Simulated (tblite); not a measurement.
## Geometry relaxation, with input and output: BH$_{4}$O$_{3}$ (charge −1) (part 1 of 2)

The run: geometry relaxation of BH$_{4}$O$_{3}$, charge −1, SMILES O[BH-](O)O. Method and program: GFN2-xTB geometry optimisation, gas phase (tblite 0.8.0).

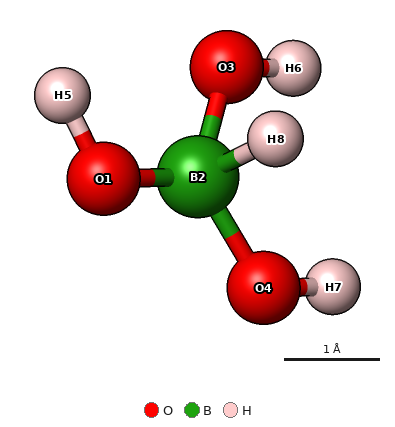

The input geometry (ball-and-stick view, seen at a tilt; atoms are numbered from 1 in the order of the input). Bond lengths as drawn: B–H 1.25 Å, B–O 1.34 to 1.37 Å and H–O 0.94 to 0.98 Å.

## Input file
```
{"job": {"kind": "relax", "xc": "GFN2-xTB", "basis": "xTB"}, "charge": -1, "multiplicity": 1}
O     -1.207000    -0.924100    -0.108600
B     -0.078000    -0.197100    -0.064100
O     -0.130100     1.141400     0.194300
O      1.093000    -0.886500    -0.236700
H     -1.997400    -0.363500     0.040900
H      0.672600     1.624500     0.222100
H      1.904300    -0.382600    -0.179400
H     -0.006500    -0.323400     1.174300
```

The first line tells a small driver script what to run in tblite; the rest is the geometry in Å.

Run as:
```bash
OMP_NUM_THREADS=1 python <driver script> task.json out
```

## Output
```
step      E/eV     max force
  0    -425.10195    6.984
  1    -427.08884    4.532
  2    -428.10418    1.559
  3    -428.25124    1.092
  4    -428.35392    1.105
  5    -428.43352    0.794
  6    -428.45975    0.560
  7    -428.46717    0.273
  8    -428.46921    0.082
  9    -428.46980    0.073
 10    -428.47043    0.093
 11    -428.47126    0.120
 12    -428.47239    0.119
 13    -428.47387    0.171
 14    -428.47580    0.243
 15    -428.47800    0.253
 16    -428.48031    0.159
 17    -428.48230    0.132
 18    -428.48408    0.186
 19    -428.48647    0.245
 20    -428.48617    0.625
 21    -428.49280    0.242
 22    -428.49664    0.248
 23    -428.46853    1.742
 24    -428.50294    0.258
 25    -428.50565    0.172
 26    -428.45954    2.068
 27    -428.51045    0.159
 28    -428.51334    0.213
 29    -428.51335    1.010
 30    -428.52020    0.310
 31    -428.52233    0.323
 32    -428.52847    0.551
 33    -428.53242    0.301
 34    -428.53874    0.182
 35    -428.54394    0.384
 36    -428.54978    0.232
 37    -428.55359    0.183
 38    -428.56131    0.247
 39    -428.57018    0.290
 40    -428.57763    0.536
 41    -428.40436    2.612
 42    -428.58688    0.208
 43    -428.59062    0.155
 44    -428.59744    0.141
 45    -428.59907    0.111
 46    -428.60134    0.098
 47    -428.60207    0.095
 48    -428.60400    0.139
 49    -428.60551    0.135
 50    -428.60615    0.244
 51    -428.60753    0.106
 52    -428.60867    0.104
 53    -428.61275    0.199
 54    -428.61571    0.248
 55    -428.61944    0.297
 56    -428.62249    0.218
 57    -428.51019    2.107
 58    -428.62508    0.108
 59    -428.62655    0.104
 60    -428.61213    1.211
 61    -428.63139    0.133
 62    -428.63453    0.103
 63    -428.52112    2.326
 64    -428.63662    0.099
 65    -428.63848    0.103
 66    -428.57285    2.022
 67    -428.64151    0.097
 68    -428.64407    0.112
 69    -428.59196    1.927
 70    -428.64756    0.116
 71    -428.65024    0.163
 72    -428.60468    1.847
 73    -428.65394    0.168
 74    -428.65650    0.211
 75    -428.64384    1.278
 76    -428.66129    0.226
 77    -428.66367    0.272
 78    -428.66566    0.691
 79    -428.66945    0.307
 80    -428.67141    0.230
 81    -428.67619    0.136
 82    -428.67716    0.112
 83    -428.67770    0.082
 84    -428.67811    0.097
 85    -428.67867    0.068
 86    -428.67955    0.125
 87    -428.67511    0.744
 88    -428.68293    0.216
 89    -428.68542    0.198
 90    -428.63807    2.115
 91    -428.68953    0.252
 92    -428.69187    0.185
 93    -428.68684    0.879
 94    -428.69473    0.098
 95    -428.69563    0.153
 96    -428.69653    0.326
 97    -428.69711    0.273
 98    -428.70046    0.103
 99    -428.70157    0.107
100    -428.70251    0.079
101    -428.70323    0.076
102    -428.70392    0.085
103    -428.70446    0.082
104    -428.70489    0.066
105    -428.70532    0.082
106    -428.70577    0.087
107    -428.70636    0.078
108    -428.70688    0.057
109    -428.70724    0.057
110    -428.70751    0.062
111    -428.70767    0.038
112    -428.70782    0.058
113    -428.70797    0.041
114    -428.70811    0.050
115    -428.70818    0.036
116    -428.70824    0.029
117    -428.70831    0.033
118    -428.70838    0.030
119    -428.70854    0.053
120    -428.70877    0.081
121    -428.70911    0.097
122    -428.70931    0.109
123    -428.70951    0.083
124    -428.70966    0.024
125    -428.70969    0.014
126    -428.70970    0.020
127    -428.70971    0.007
```

## Trajectory as extended XYZ (Å, eV, eV/Å), 26 of the 128 frames kept, from step=0 to step=127
```
8
Properties=species:S:1:pos:R:3:forces:R:3 step=0 energy=-425.10195
O    -1.2070   -0.9241   -0.1086   -5.1030  -1.5830  -3.6860
B    -0.0780   -0.1971   -0.0641    1.3520  -0.7970   5.8880
O    -0.1301    1.1414    0.1943   -1.7830   5.8480  -3.3760
O     1.0930   -0.8865   -0.2367    3.2590  -1.9920  -3.9910
H    -1.9974   -0.3635    0.0409    0.9310  -0.4660  -0.1480
H     0.6726    1.6245    0.2221    0.9680   0.2750  -0.1280
H     1.9043   -0.3826   -0.1794   -0.1870   0.2570   0.0290
H    -0.0065   -0.3234    1.1743    0.5620  -1.5430   5.4130
8
Properties=species:S:1:pos:R:3:forces:R:3 step=5 energy=-428.43352
O    -1.2835   -0.9118   -0.2847    0.4170  -0.0990  -0.0340
B    -0.0725   -0.2821    0.2254    0.3110   0.5150  -0.1400
O    -0.1610    1.2701   -0.0191   -0.1310  -0.7810  -0.0560
O     1.1370   -0.8796   -0.4311   -0.5510   0.1050   0.0170
H    -1.9923   -0.3666    0.0329   -0.2240   0.2040   0.0350
H     0.6896    1.6303    0.2151    0.1490   0.0270   0.0370
H     1.9024   -0.3706   -0.1756    0.0150   0.1160   0.1020
H     0.0310   -0.4010    1.4798    0.0140  -0.0870   0.0400
8
Properties=species:S:1:pos:R:3:forces:R:3 step=10 energy=-428.47043
O    -1.2668   -0.9023   -0.2821    0.0420  -0.0070   0.0530
B    -0.0604   -0.2560    0.2270   -0.0210  -0.0870  -0.0260
O    -0.1548    1.2289   -0.0290   -0.0370   0.0060  -0.0040
O     1.1152   -0.8627   -0.4385   -0.0360   0.0340  -0.0040
H    -1.9920   -0.3618    0.0245   -0.0090   0.0550  -0.0480
H     0.6824    1.6223    0.2133    0.0150  -0.0150  -0.0030
H     1.8894   -0.3694   -0.1691   -0.0060   0.0170   0.0300
H     0.0378   -0.4104    1.4966    0.0510  -0.0040   0.0030
8
Properties=species:S:1:pos:R:3:forces:R:3 step=15 energy=-428.47800
O    -1.2674   -0.9233   -0.2318   -0.2520  -0.0200  -0.0060
B    -0.0617   -0.2703    0.2328   -0.0150   0.0880   0.0580
O    -0.1765    1.2216   -0.0237    0.0690  -0.0610   0.0820
O     1.1058   -0.8440   -0.4606    0.1160   0.0310  -0.0220
H    -1.9784   -0.3126   -0.0361    0.0780  -0.0360  -0.0730
H     0.6763    1.5937    0.2033   -0.0780   0.0550  -0.0480
H     1.8629   -0.3565   -0.1364    0.0670  -0.0690  -0.0470
H     0.0898   -0.4200    1.4953    0.0140   0.0100   0.0550
8
Properties=species:S:1:pos:R:3:forces:R:3 step=20 energy=-428.48617
O    -1.3092   -0.9542   -0.1452   -0.1420   0.5990   0.1060
B    -0.0685   -0.2839    0.2622    0.1350  -0.1430  -0.0340
O    -0.2128    1.1892    0.0165   -0.1300   0.1010   0.0140
O     1.1153   -0.8094   -0.5002   -0.1460   0.0550   0.1550
H    -1.9552   -0.2327   -0.1589    0.3590  -0.4570  -0.0770
H     0.6461    1.5807    0.1683   -0.0240   0.0470  -0.0350
H     1.8681   -0.3645   -0.1079    0.0070  -0.1140  -0.0970
H     0.1670   -0.4367    1.5079   -0.0600  -0.0880  -0.0320
8
Properties=species:S:1:pos:R:3:forces:R:3 step=25 energy=-428.50565
O    -1.3057   -0.9332   -0.1070    0.0070  -0.1700  -0.0230
B    -0.0588   -0.2854    0.2811   -0.0380   0.1050   0.0290
O    -0.2376    1.1894    0.0417    0.0270   0.0870   0.0390
O     1.1085   -0.8021   -0.5006   -0.0780  -0.0010   0.0180
H    -1.9393   -0.2249   -0.2102    0.0910   0.0170  -0.0580
H     0.6216    1.5957    0.1454   -0.0030   0.0680  -0.0270
H     1.8882   -0.3939   -0.1214   -0.0560  -0.0650  -0.0280
H     0.1739   -0.4570    1.5137    0.0500  -0.0410   0.0510
8
Properties=species:S:1:pos:R:3:forces:R:3 step=30 energy=-428.52020
O    -1.3080   -0.9339   -0.0656   -0.1460   0.1310  -0.0280
B    -0.0577   -0.2783    0.3106   -0.0500   0.0040   0.0150
O    -0.2638    1.1957    0.0784    0.1190   0.0460   0.0850
O     1.0890   -0.7869   -0.5077   -0.0160   0.0190  -0.0540
H    -1.9023   -0.2097   -0.2845    0.2100  -0.2280  -0.0110
H     0.5940    1.6193    0.1136   -0.0410   0.0050  -0.0170
H     1.8972   -0.4335   -0.1329   -0.1010  -0.0310   0.0180
H     0.2024   -0.4842    1.5308    0.0250   0.0530  -0.0090
8
Properties=species:S:1:pos:R:3:forces:R:3 step=36 energy=-428.54978
O    -1.3161   -0.9147    0.0373   -0.1740   0.1510   0.0300
B    -0.0576   -0.2645    0.3774   -0.0230   0.1060  -0.0560
O    -0.2911    1.2229    0.2298    0.0270   0.0850  -0.0420
O     1.0177   -0.7277   -0.5667    0.0830   0.1410   0.0380
H    -1.7695   -0.2448   -0.4792    0.0010  -0.2160   0.0200
H     0.5333    1.6694    0.0352    0.0250  -0.1410   0.0140
H     1.8515   -0.5441   -0.1377    0.0620  -0.0240  -0.0310
H     0.2826   -0.5078    1.5466    0.0000  -0.1010   0.0270
8
Properties=species:S:1:pos:R:3:forces:R:3 step=41 energy=-428.40436
O    -1.3708   -0.7988    0.2125   -0.5450   0.4980  -2.5050
B    -0.0740   -0.1596    0.4321   -0.0820  -0.1540   0.3900
O    -0.2647    1.3281    0.4528    1.1860   0.1340  -0.6820
O     0.9739   -0.4940   -0.6599    1.1660  -0.3270   1.2280
H    -1.6895   -0.5070   -0.7227    0.8010  -0.6640   2.3290
H     0.5245    1.6189   -0.0492   -0.8490   0.0010   0.4810
H     1.8130   -0.7268   -0.1646   -1.6080   0.4100  -0.9780
H     0.3385   -0.5721    1.5418   -0.0690   0.1010  -0.2640
8
Properties=species:S:1:pos:R:3:forces:R:3 step=46 energy=-428.60134
O    -1.3445   -0.8521    0.1502   -0.0170   0.0320  -0.0320
B    -0.0761   -0.1850    0.4299    0.0100  -0.0030  -0.0510
O    -0.2511    1.3090    0.3898    0.0430   0.0330   0.0110
O     0.9641   -0.5399   -0.6249    0.0800  -0.0160   0.0430
H    -1.6929   -0.4538   -0.6485    0.0650  -0.0120   0.0460
H     0.5434    1.6431   -0.0282   -0.0880   0.0010  -0.0040
H     1.7884   -0.6793   -0.1612   -0.0660  -0.0210  -0.0700
H     0.3195   -0.5533    1.5357   -0.0270  -0.0140   0.0580
8
Properties=species:S:1:pos:R:3:forces:R:3 step=51 energy=-428.60753
O    -1.3360   -0.8369    0.1600   -0.0430   0.0690  -0.0680
B    -0.0665   -0.1671    0.4481   -0.0130   0.0030   0.0310
O    -0.2262    1.3315    0.4555   -0.0360  -0.0240   0.0220
O     0.9514   -0.4992   -0.6329   -0.0010   0.0240   0.0320
H    -1.6438   -0.5039   -0.6846    0.0650   0.0100   0.0620
H     0.5045    1.6764   -0.0575   -0.0460  -0.0520  -0.0360
H     1.7648   -0.7496   -0.2034    0.0070  -0.0330   0.0360
H     0.3027   -0.5627    1.5575    0.0680   0.0020  -0.0800
8
Properties=species:S:1:pos:R:3:forces:R:3 step=56 energy=-428.62249
O    -1.3281   -0.7908    0.1576   -0.0300  -0.1320   0.0090
B    -0.0511   -0.1492    0.4852    0.0940   0.0030  -0.0010
O    -0.2160    1.3374    0.5590    0.0050  -0.0110   0.1310
O     0.9516   -0.4392   -0.6272    0.0710   0.0660   0.0450
H    -1.5260   -0.4946   -0.7295   -0.0910   0.0120  -0.0370
H     0.3583    1.6787   -0.1200    0.0710   0.1030  -0.1790
H     1.7105   -0.8679   -0.2383   -0.0680  -0.0030  -0.0100
H     0.3517   -0.5857    1.5560   -0.0520  -0.0390   0.0410
8
Properties=species:S:1:pos:R:3:forces:R:3 step=61 energy=-428.63139
O    -1.3258   -0.7851    0.1569    0.0550  -0.0680  -0.0330
B    -0.0414   -0.1425    0.4949    0.0220   0.0210  -0.0070
O    -0.1939    1.3444    0.5826    0.0400   0.0110   0.0780
O     0.9626   -0.4078   -0.6159   -0.0500   0.0910  -0.0660
H    -1.5150   -0.5113   -0.7406   -0.0540   0.0230   0.0120
H     0.3272    1.6885   -0.1412   -0.0290   0.0170  -0.0700
H     1.6943   -0.8989   -0.2587    0.0430  -0.0960   0.0810
H     0.3428   -0.5986    1.5647   -0.0280   0.0030   0.0050
8
Properties=species:S:1:pos:R:3:forces:R:3 step=66 energy=-428.57285
O    -1.2825   -0.7571    0.1320    0.1580   0.0390   0.0410
B     0.0096   -0.1147    0.5338   -0.1020  -0.0110   0.0000
O    -0.1115    1.3587    0.6920    0.3390   0.6060  -1.7960
O     1.0193   -0.3080   -0.5780    0.9310  -1.2280   0.4650
H    -1.4250   -0.5006   -0.7780   -0.0650   0.0560  -0.0710
H     0.0971    1.7106   -0.2323   -0.4500  -0.6380   1.8650
H     1.6038   -1.0588   -0.3128   -0.8520   1.0400  -0.4590
H     0.3401   -0.6416    1.5861    0.0420   0.1370  -0.0450
```

The GFN2-xTB geometry optimisation behind this (8 atoms in its input) took 0.69 s of wall time on one thread of Arm Neoverse V1. The host was shared with other jobs, which can slow a run.
